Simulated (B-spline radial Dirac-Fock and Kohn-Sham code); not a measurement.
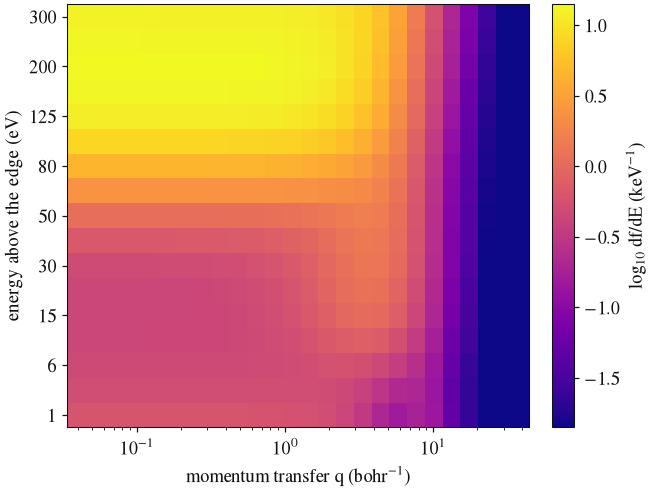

The generalised oscillator strength of one subshell against momentum transfer and energy above the edge (a Bethe surface; one row an energy, not to scale). It refers to neutral Cf, N6 (4f5/2) edge at 538.0 eV. Computed with a B-spline radial atomic code: first Born approximation, a Dirac–Hartree–Slater potential with a Latter tail, continuum alone (no white lines).

Q: What is the optical limit 200 eV above the edge?

A: 14.1 keV⁻¹.
